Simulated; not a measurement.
# Diffusion in liquid titanium

48 atoms of titanium, liquid at about 2000 K and 4.11 g/cm³, followed by molecular dynamics with forces from PBE. The plot shows the mean square of the distance that atoms have moved after a given time.

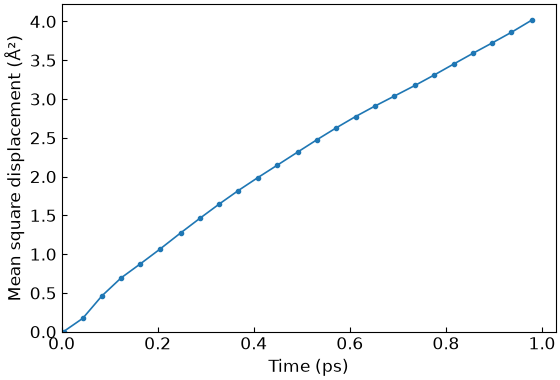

Ti reaches 4.0 Å² after 1.0 ps. The slope of the second half, divided by six, gives a diffusion coefficient of about 6 × 10⁻⁵ cm²/s; a run this short in a cell this small gives such values only roughly.

Values given without a source come from calculations.

The run (dynamics of 750 steps, PBE, Ti, 48 atoms, k-mesh 1×1×1, cutoff 300 eV) took 32 min on 8 threads of Arm Neoverse V2, shared host.
